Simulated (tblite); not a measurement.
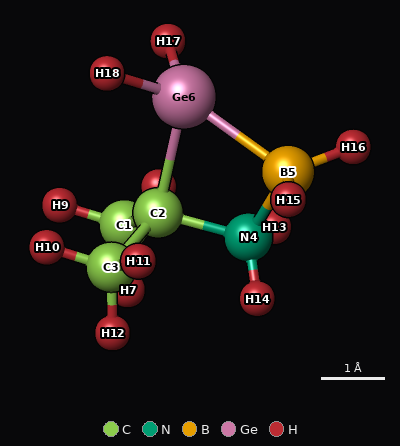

**Figure 1.** The input geometry (ball-and-stick view, seen at a tilt; atoms are numbered from 1 in the order of the input). Sticks mark near contacts.

## Run report: C₃H₁₂BGeN, frequency calculation

C₃H₁₂BGeN, computed with GFN2-xTB harmonic vibrations, gas phase (tblite 0.8.0).

It belongs to a series of runs on one base structure; here: C replaced by Ge.

The program's output:
```
mode    cm-1     km/mol
  1     114.2      8.66
  2     179.1      0.21
  3     212.5      0.19
  4     231.8      1.38
  5     261.7      4.66
  6     285.3     21.88
  7     321.6      9.11
  8     365.6      4.13
  9     388.3      3.65
 10     505.5     13.84
 11     540.3     10.39
 12     573.7     53.59
 13     603.8    134.06
 14     666.4     15.61
 15     747.4     33.02
 16     756.8     12.87
 17     872.2    154.84
 18     894.4    342.83
 19     941.9     25.53
 20     964.3     15.25
 21     964.4      2.76
 22    1002.2     44.70
 23    1014.3     25.93
 24    1051.4     28.33
 25    1135.6     90.20
 26    1151.0     15.26
 27    1209.8     30.29
 28    1218.9     61.46
 29    1249.1     18.39
 30    1406.8      5.29
 31    1419.9      1.38
 32    1487.0      8.88
 33    1496.3      1.98
 34    1499.3      5.94
 35    1504.2     27.99
 36    1510.7     10.71
 37    1779.9    584.00
 38    1864.1    769.85
 39    2532.3    164.45
 40    2539.7    171.42
 41    2936.7      6.21
 42    2942.2    167.65
 43    2990.7     42.12
 44    3019.3     26.73
 45    3040.5      4.45
 46    3046.7     30.60
 47    3293.6      4.34
 48    3362.3      3.35
```

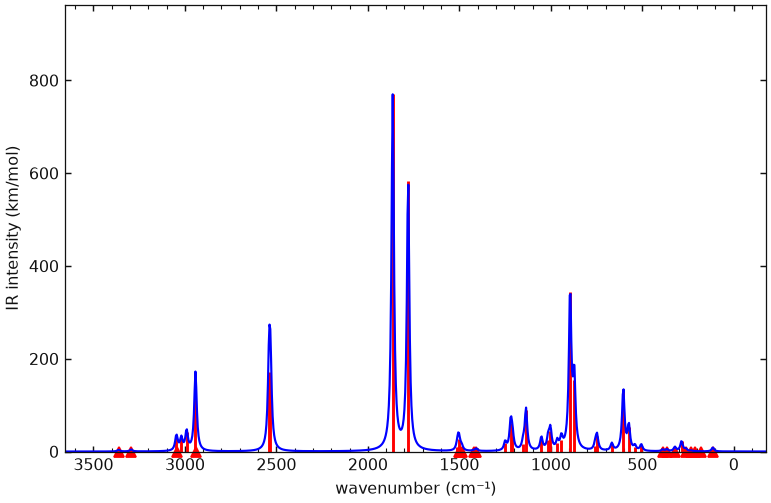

**Figure 2.** Harmonic infrared spectrum, unscaled: sticks (degenerate modes added up, dark ones marked on the axis) with a Lorentzian envelope of 16 cm⁻¹ full width, scaled to the tallest stick. 48 modes from 114 to 3362 cm⁻¹, none imaginary. The strongest line is at 1864 cm⁻¹ (770 km/mol).

This output came from the following input.

The input:
```
{"job": {"kind": "ir", "xc": "GFN2-xTB", "basis": "xTB"}, "charge": 0, "multiplicity": 1}
C     -1.216909     1.135742    -0.754547
C     -0.338631     0.173916     0.024366
C     -1.180246    -0.728481     0.905258
N      0.429894    -0.696702    -0.930635
B      1.847203    -0.890087    -0.193948
Ge     1.380527     0.803792     0.938238
H     -1.958765     0.613616    -1.366892
H     -0.612784     1.772223    -1.402621
H     -1.746404     1.783706    -0.060490
H     -1.681028    -0.133277     1.664946
H     -0.548837    -1.455342     1.413148
H     -1.942739    -1.265065     0.331958
H      0.583515    -0.176184    -1.789970
H     -0.062391    -1.557194    -1.171793
H      1.845162    -1.874285     0.459931
H      2.744150    -0.804233    -0.958552
H      1.469431     2.265203     0.486982
H      0.980094     1.038969     2.392966
```

The first line tells a small driver script what to run in tblite; the rest is the geometry in Å.

Launch command:
```bash
OMP_NUM_THREADS=1 python <driver script> task.json out
```

Key numbers:

```tsv
quantity	value
outcome	converged
total energy	−506.5403 eV
zero-point energy	91.6290 kcal/mol
hardware	1 CPU thread, shared host
wall time	0.96 s
peak memory	0.18 GiB
```

Hardware: one thread of Arm Neoverse N1. The machine was shared with other jobs.
